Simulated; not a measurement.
# Run report: YLu$_{2}$As$_{3}$, single-point calculation

System: YLu$_{2}$As$_{3}$ (Cmmm, 6 atoms in the cell).
Method: DFT, r2SCAN+rVV10, plane waves, PAW, no spin polarisation.

The structure was built on a prototype by a generator; it need not be a known phase. The geometry comes from this level: r2scan-rvv10. Figures and captions count atoms from 1; the log counts them from 0 in places.

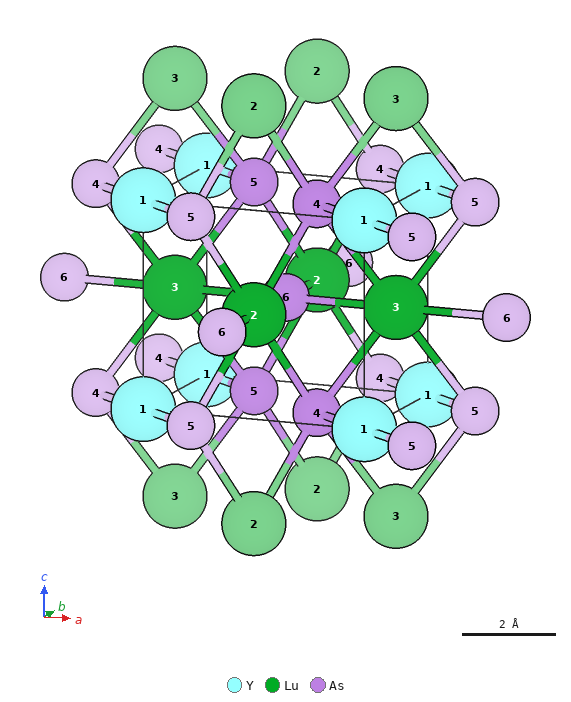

The input geometry (ball-and-stick view of the cell of the calculation, seen at an oblique angle; neighbours outside the cell are drawn fainter; atoms are numbered from 1 in the order of the input).

**The input**
```yaml
crystal:
  lattice:
    - [3.2878665075, -4.7562030891, 0.0]
    - [3.2878665075, 4.7562030891, 0.0]
    - [0.0, 0.0, 4.5516405247]
  atoms:
    - { symbol: "Y", position: [0.0, 0.0, 0.0] }
    - { symbol: Lu, position: [0.5, 0.0, 0.5] }
    - { symbol: Lu, position: [0.0, 0.5, 0.5] }
    - { symbol: As, position: [0.6986595207, 0.3013404793, 0.0] }
    - { symbol: As, position: [0.3013404793, 0.6986595207, 0.0] }
    - { symbol: As, position: [0.5, 0.5, 0.5] }
kpoints:
  mp_grid: { grid: [6, 6, 6] }
  band_path:
    path:
      - [0.0, 0.0, 0.0]
      - [-0.5, 0.5, 0.0]
      - [-0.3694668959, 0.6305331041, 0.0]
      - [0.3694668959, 0.3694668959, 0.0]
      - [0.0, 0.0, 0.5]
      - [0.3694668959, 0.3694668959, 0.5]
      - [-0.3694668959, 0.6305331041, 0.5]
      - [-0.5, 0.5, 0.5]
      - [0.0, 0.5, 0.0]
    npoints: 1
hamiltonian:
  xc: r2scan
  dispersion: rvv10
scf:
  occupations: { method: fermi_dirac, width: 0.03 }
  n_extra_bands: 5
output:
  forces: true
  stress: true
  eigenvalues: true
```

Hardware: 2 threads of Arm Neoverse V2, 24 GiB of memory available, shared host.

Command:
```bash
dft run input.yaml --threads 2 --pin off --max-ram 2211MiB --backend cpu --events-out ev --progress --plain --runs-dir out
```

**Log**
```
scf.n_extra_bands = 5 over 53 filled bands (N_el = 106.0): the run solves 58 bands
Engine: dft, aarch64-unknown-linux-gnu
Pseudopotentials: kind: paw
Pseudopotential: Y, paw, valence charge 11, recommended cutoff 500 eV (meta_gga), Y.paw
Pseudopotential: Lu, paw, valence charge 25, recommended cutoff 500 eV (meta_gga), Lu.paw
Pseudopotential: As, paw, valence charge 15, recommended cutoff 500 eV (meta_gga), As.paw
Functional definition: r2SCAN+rVV10
  parameter k0 = 0.174
  parameter k1 = 0.065
  parameter a1 = 4.9479
  exchange = r2scan_x(k0 = k0, k1 = k1, a1 = a1)
  correlation = r2scan_c + rvv10(11.95, 0.0093)
Crystal: 6 atoms, lattice volume = 142.355 Å³
Basis set: ecut = 500 eV, 3635 PW (Γ), exchange–correlation on 192×192×160 points (64 copies of the dense FFT grid, shifted against one another)
Bands: 58, of which v1, the nominal top of the filled ones, is band 53 counted from 1 (52 counted from 0)
Symmetry: 8 space group operations
Space group: Cmmm (ITA 65), of the structure as read, at distance tolerance 5.2e-5 Å
k-points: 52 of 216
Non-local potential: Y, projectors of the file, l = 0: 3, l = 1: 2, l = 2: 2, l = 3: 1
Non-local potential: Lu, projectors of the file, l = 0: 3, l = 1: 2, l = 2: 2, l = 3: 3
Non-local potential: As, projectors of the file, l = 0: 2, l = 1: 2, l = 2: 3, l = 3: 1
PAW form: soft (Blöchl's): semilocal exchange-correlation on the pseudo side does not see the compensation charge
rVV10 density: all electrons in the spheres
PAW frozen core: Y, regenerated for the run's functional (the file was generated under x = pbe(κ = 0.804, μ = 0.2195149727645171), c = pbe(β = 0.06672455060314922))
PAW frozen core: Lu, regenerated for the run's functional (the file was generated under x = pbe(κ = 0.804, μ = 0.2195149727645171), c = pbe(β = 0.06672455060314922))
PAW frozen core: As, regenerated for the run's functional (the file was generated under x = pbe(κ = 0.804, μ = 0.2195149727645171), c = pbe(β = 0.06672455060314922))
PAW one-centre angular grid: Y, 590 points (default); XC on 160 Gauss nodes
PAW one-centre angular grid: Lu, 974 points (default); XC on 160 Gauss nodes
PAW one-centre angular grid: As, 590 points (default); XC on 160 Gauss nodes
Initial density: superposition of atomic densities (neutral atoms: chi_scale 0, normalization atom), corrected by the library's trained network
Initial wavefunctions: pseudopotential atomic-orbital guess
Functional: x = r2scan, c = r2scan + rvv10(b = 11.95, C = 0.0093); τ floored in thin density (d = 2e-4 eV/Å³)
SCF iter   1: F=—  HF=-47934.618347 eV  |F-HF|=—  |Δ(HF+E_count)|=         —  Δρ=9.85e-3  dr2=3.45e-1  dr2_τ=4.62e-2  ethr=1.77e-3  ⟨swp⟩=5.2  Hψ=12096  notcnv=0
preconditioner: auto → Kerker (q_TF=auto, 2.597 Å⁻¹)  [metal: Δε(μ)=0.032 eV  Ē_g=6.746 eV  σ=0.030 eV  W_gap=0.26  n_scr=42 (ndim 8)  ℏωp=22.4 eV  f_vac=0.000  D(μ)=3.39/eV (n_scr^D=22)]
SCF iter   2: F=—  HF=-47934.662251 eV  |F-HF|=—  |Δ(HF+E_count)|=   4.39e-2  Δρ=6.88e-3  dr2=1.32e-1  dr2_τ=7.70e-3  ethr=3.25e-4  ⟨swp⟩=4.2  Hψ=8659  notcnv=0  defer=9
SCF iter   3: F=—  HF=-47934.626734 eV  |F-HF|=—  |Δ(HF+E_count)|=   3.55e-2  Δρ=4.19e-3  dr2=6.86e-2  dr2_τ=7.52e-4  ethr=1.25e-4  ⟨swp⟩=3.3  Hψ=6034  notcnv=0  defer=8
SCF iter   4: F=—  HF=-47934.619822 eV  |F-HF|=—  |Δ(HF+E_count)|=   6.91e-3  Δρ=1.42e-3  dr2=6.77e-3  dr2_τ=9.95e-5  ethr=6.47e-5  ⟨swp⟩=3.3  Hψ=3835  notcnv=0  defer=9
SCF iter   5: F=—  HF=-47934.619939 eV  |F-HF|=—  |Δ(HF+E_count)|=   1.17e-4  Δρ=7.59e-4  dr2=6.95e-4  dr2_τ=3.29e-5  ethr=6.39e-6  ⟨swp⟩=2.3  Hψ=5893  notcnv=0  defer=8
SCF iter   6: F=—  HF=-47934.620364 eV  |F-HF|=—  |Δ(HF+E_count)|=   4.25e-4  Δρ=4.20e-4  dr2=6.42e-4  dr2_τ=3.81e-5  ethr=6.56e-7  ⟨swp⟩=2.0  Hψ=5741  notcnv=0  defer=8
SCF iter   7: F=—  HF=-47934.620247 eV  |F-HF|=—  |Δ(HF+E_count)|=   1.17e-4  Δρ=2.06e-4  dr2=1.45e-4  dr2_τ=1.15e-6  ethr=6.06e-7  ⟨swp⟩=2.0  Hψ=5627  notcnv=0  defer=8
SCF iter   8: F=—  HF=-47934.620220 eV  |F-HF|=—  |Δ(HF+E_count)|=   2.76e-5  Δρ=4.15e-5  dr2=3.24e-6  dr2_τ=3.96e-8  ethr=1.36e-7  ⟨swp⟩=2.0  Hψ=5582  notcnv=0  defer=8
SCF iter   9: F=—  HF=-47934.620163 eV  |F-HF|=—  |Δ(HF+E_count)|=   5.72e-5  Δρ=1.64e-5  dr2=6.57e-7  dr2_τ=1.19e-8  ethr=3.06e-9  ⟨swp⟩=2.2  Hψ=5735  notcnv=0  defer=7
SCF iter  10: F=—  HF=-47934.620163 eV  |F-HF|=—  |Δ(HF+E_count)|=   6.16e-9  Δρ=9.69e-6  dr2=1.27e-7  dr2_τ=1.19e-8  ethr=6.20e-10  ⟨swp⟩=2.0  Hψ=5734  notcnv=0  defer=7
SCF iter  11: F=-47934.620163 eV  HF=-47934.620163 eV  |F-HF|=2.78e-9  |Δ(HF+E_count)|=   7.67e-8  Δρ=2.44e-6  dr2=1.06e-8  dr2_τ=7.36e-10  ethr=9.43e-11  ⟨swp⟩=8.7  Hψ=16251  notcnv=0
SCF 1 converged in 11 iterations: F = -47934.620163 eV  dr2 = 1.06e-8
  greatest PAW one-centre occupation: 0.999 electrons in one spin orbital (limit 2), on the As atom at site 5 (counted from 0), in its partial waves of l = 2
```

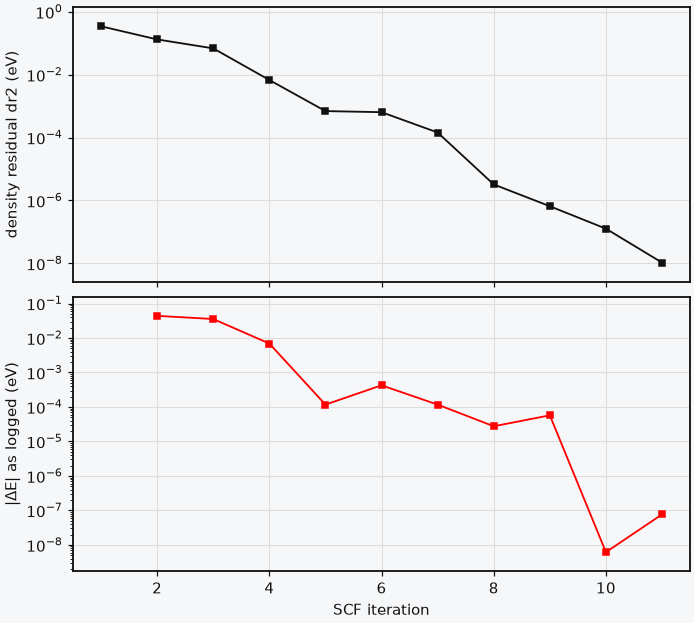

Convergence of the self-consistent field: density residual dr2 and size of the energy change against the SCF iteration. The residual falls at every step.

```
NSCF: frozen V_eff on 9 k-points
SCF converged after 11 iterations
Free energy (F): -47934.620163 eV
Harris-Foulkes:  -47934.620163 eV  (|F-HF|=2.78e-9)
Internal energy: -47934.606722 eV  (E = F + TS)
E sigma→0 (E₀):  -47934.613442 eV
Entropy (-TS):   -0.013441 eV (-2.240 meV/atom)
Fermi energy:    12.826358 eV
--- Per-component energies (eV) ---
  E_band       = -790.941695
  E_kinetic    = 1457.797863
  E_local      = -20477.863598  (includes V_loc(G=0)·N_el)
  E_nonlocal   = -822.759973
  E_hartree    = 9359.649541
  E_xc         = -812.602223
  E_vxc        = -1062.223029  (∫ρ·V_xc dr)
  E_paw        = -23150.815935  (= ΣΔE_a)
  E_vpaw       = 1337.398643  (= ΣTr[D̂ρ^β])
  E_aug_tail   = 0.000028  (compensation charges beyond the density's cutoff)
  E_vtau       = 57.415699  (kinetic-family band-sum trace: ∫τ·v_τ [+ j·A + Jᵃ·Aᵃ] dr)
  E_ewald      = -13484.841295
  E_core_change = -3.171131  (= ΣΔE_core)
  E_smearing   = -0.013441  (= −TS)
  E_closure    = 0.000000  (closes the sum)
  Σ components = -47934.620163   (vs F -47934.620163, Δ=0.00e0)
--- Forces (eV/Å), atoms counted from 1 ---
  atom   1  Y      0.00000000     0.00000000     0.00000000
  atom   2  Lu     0.00000000     0.00000000     0.00000000
  atom   3  Lu     0.00000000     0.00000000     0.00000000
  atom   4  As     0.00000000     0.05061035     0.00000000
  atom   5  As     0.00000000    -0.05061035     0.00000000
  atom   6  As     0.00000000     0.00000000     0.00000000
  max |Σ_I F_I| component: 4.42e-29 eV/Å
--- Stress (GPa, compression-positive) ---
        0.032763       0.000000       0.000000
        0.000000       0.216501       0.000000
        0.000000       0.000000      -0.088225
  P = ⅓ Tr σ = 0.0537 GPa (0.537 kbar)
--- Band table (eV; the first three rows and the last of 52) ---
  k-point 0: bands = ["-45.1304", "-45.1098", "-32.1644", "-23.7185", "-23.6762", "-23.6670", "-23.5550", "-23.5429", "-23.1973", "-23.1961", "-23.1868", "-23.1850", "-23.1828", "-23.1775", "-23.1620", "-23.1618", "-23.1595", "-23.1528", "-15.4311", "-15.2536", "-15.2381", "-15.2107", "-15.1657", "-14.9777", "-11.6214", "-11.4151", "-11.3922", "-0.5599", "2.3327", "2.5512", "7.5813", "7.5987", "7.6111", "7.6769", "7.6813", "7.6816", "7.6859", "7.6976", "7.7037", "7.7057", "7.7180", "7.7205", "7.7247", "7.7356", "7.7519", "8.9777", "9.0605", "9.3989", "9.8401", "9.9324", "11.1768", "12.3692", "12.8821", "13.1292", "13.5892", "14.0425", "14.1146", "15.1830"]
  k-point 1: bands = ["-45.1303", "-45.1097", "-32.1642", "-23.7185", "-23.6761", "-23.6670", "-23.5550", "-23.5429", "-23.1970", "-23.1964", "-23.1866", "-23.1854", "-23.1820", "-23.1778", "-23.1619", "-23.1619", "-23.1595", "-23.1526", "-15.4294", "-15.2527", "-15.2459", "-15.2099", "-15.1731", "-14.9765", "-11.6216", "-11.4164", "-11.3997", "-0.3573", "2.2719", "2.3908", "7.5350", "7.6125", "7.6535", "7.6669", "7.6765", "7.6830", "7.6876", "7.6951", "7.7025", "7.7050", "7.7239", "7.7263", "7.7358", "7.7359", "7.9265", "8.2849", "8.7390", "9.9092", "10.2814", "10.3562", "11.1209", "12.2129", "12.2669", "12.7321", "13.8951", "14.2389", "14.3932", "15.2536"]
  k-point 2: bands = ["-45.1302", "-45.1097", "-32.1638", "-23.7184", "-23.6759", "-23.6670", "-23.5550", "-23.5428", "-23.1969", "-23.1963", "-23.1863", "-23.1861", "-23.1803", "-23.1783", "-23.1620", "-23.1619", "-23.1596", "-23.1523", "-15.4261", "-15.2615", "-15.2508", "-15.2084", "-15.1876", "-14.9741", "-11.6218", "-11.4189", "-11.4147", "0.2110", "1.8485", "2.1533", "7.4880", "7.6066", "7.6611", "7.6638", "7.6698", "7.6784", "7.6855", "7.6912", "7.6981", "7.7074", "7.7232", "7.7355", "7.7376", "7.7398", "8.0686", "8.5466", "8.5869", "9.7870", "10.1079", "10.4876", "11.1617", "11.7596", "12.2332", "13.3207", "14.4519", "14.4928", "14.9205", "14.9232"]
  k-point 51: bands = ["-45.1300", "-45.1097", "-32.1636", "-23.7190", "-23.6758", "-23.6670", "-23.5566", "-23.5431", "-23.1967", "-23.1965", "-23.1865", "-23.1861", "-23.1796", "-23.1785", "-23.1623", "-23.1615", "-23.1590", "-23.1526", "-15.4281", "-15.2717", "-15.2659", "-15.1966", "-15.1935", "-14.9712", "-11.6208", "-11.4175", "-11.4144", "1.5305", "1.5748", "1.5900", "6.1570", "7.5094", "7.6539", "7.6623", "7.6746", "7.6775", "7.6837", "7.6892", "7.7062", "7.7064", "7.7093", "7.7191", "7.7191", "7.7382", "7.7392", "7.7498", "8.9677", "8.9898", "10.6662", "11.0722", "12.0331", "12.0610", "13.3642", "13.6932", "14.0342", "14.1549", "14.3930", "14.4170"]
```

**Key numbers**

| quantity | value |
| --- | --- |
| outcome | converged |
| space group (tolerance 0.01 Å) | Cmmm (65) |
| electrons treated | 106 |
| free energy | −47934.6202 eV |
| Fermi energy | 12.826 eV |
| band gap | none (metallic) |
| pressure | 0.05 GPa |
| largest force (length of the vector) | 0.051 eV/Å |
| wall time | 46 s (CPU time 90 s) |
| peak memory | 1.1 GiB |
